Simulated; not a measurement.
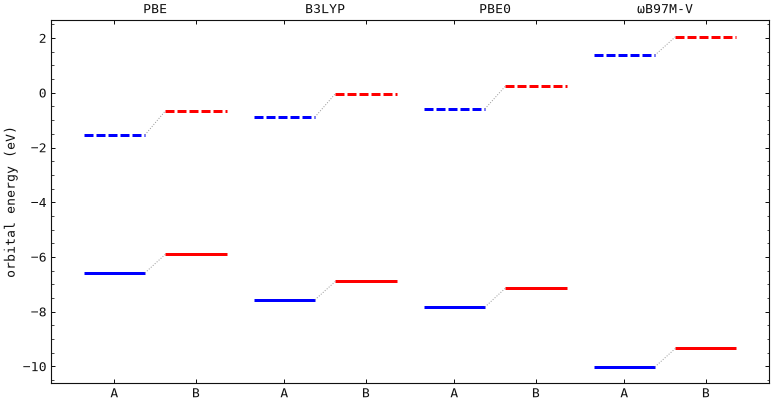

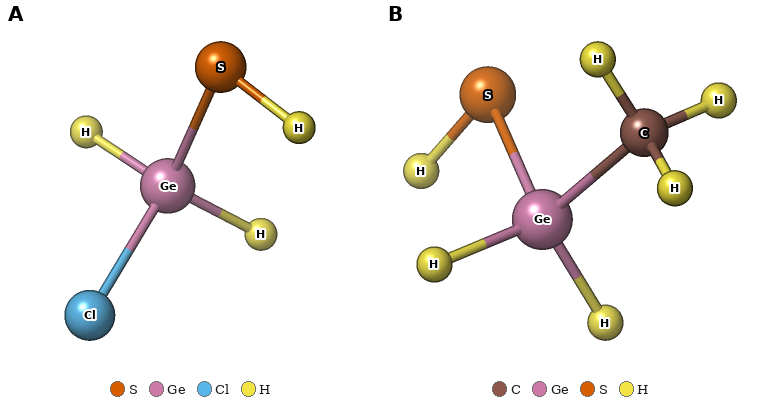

One change: A, GeH₃SCl (SMILES [SH][GeH2][Cl]), becomes B, CH₆GeS (SMILES [CH3][GeH2][SH]). Cl on Ge is replaced by CH₃. HOMO (solid) and LUMO (dashed) computed in def2-TZVPP at PBE0-D4/def2-TZVP geometries, both minima by their frequencies, gas phase. Empty levels above zero depend strongly on the basis.

Q: What does the change do to HOMO and LUMO?

A: PBE: the HOMO rises by 0.68 eV, the LUMO rises by 0.88 eV, and the separation goes from 5.04 to 5.24 eV. B3LYP: the HOMO rises by 0.67 eV, the LUMO rises by 0.85 eV, and the separation goes from 6.68 to 6.86 eV. PBE0: the HOMO rises by 0.69 eV, the LUMO rises by 0.83 eV, and the separation goes from 7.24 to 7.38 eV. ωB97M-V: the HOMO rises by 0.67 eV, the LUMO rises by 0.67 eV, and the separation goes from 11.39 to 11.39 eV.

Q: Do the functionals agree on the effect?

A: They agree on the direction for both levels; the HOMO shift lies between 0.67 and 0.69 eV and the LUMO shift between 0.67 and 0.88 eV, while the separations themselves differ by up to 6.4 eV between functionals.
